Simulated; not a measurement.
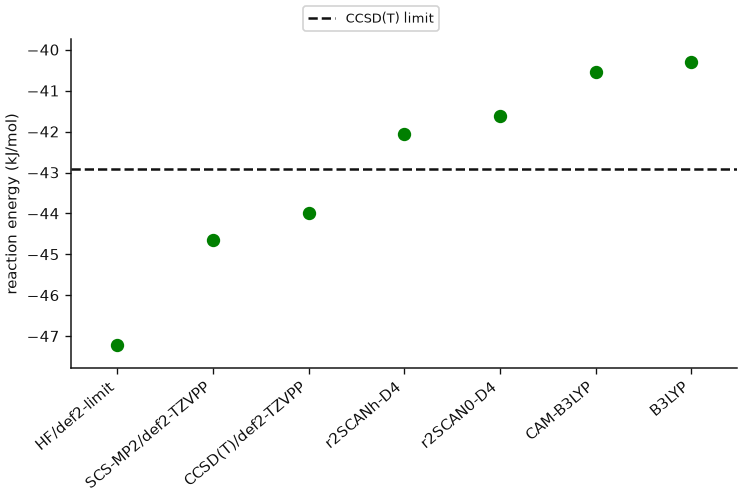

Electronic reaction energy of SiNH₂F₃ (N[Si](F)(F)F) + CH₄O (CO) → CH₃F₃OSi (CO[Si](F)(F)F) + NH₃ (N) (SMILES in brackets) at several levels (functionals in def2-TZVPP unless a basis is named), isolated molecules at PBE0-D4 triple-zeta geometries, minima by their frequencies, no zero-point or thermal terms. The line is frozen-core CCSD(T) at the basis limit (MP2 extrapolated from triple and quadruple zeta, plus CCSD(T) less MP2 in a smaller set). No dispersion term is added to CAM-B3LYP and B3LYP. The distance of SCS-MP2/def2-TZVPP and CCSD(T)/def2-TZVPP to the limit includes basis error.

Question: What do zero-point energy and temperature add?

Answer: Zero-point change 0.2 kJ/mol; at 298.15 K and 1 bar the CCSD(T) limit plus thermal terms gives an enthalpy of reaction of −41.1 and a free energy of −37.5 kJ/mol (harmonic PBE0-D4 modes, ideal gas).

Question: Which level comes closest to the line (CCSD(T) limit), and which misses most?

Answer: Closest r2SCANh-D4 (−42.1 kJ/mol), against −42.9 kJ/mol; farthest HF/def2-limit (−47.2 kJ/mol).
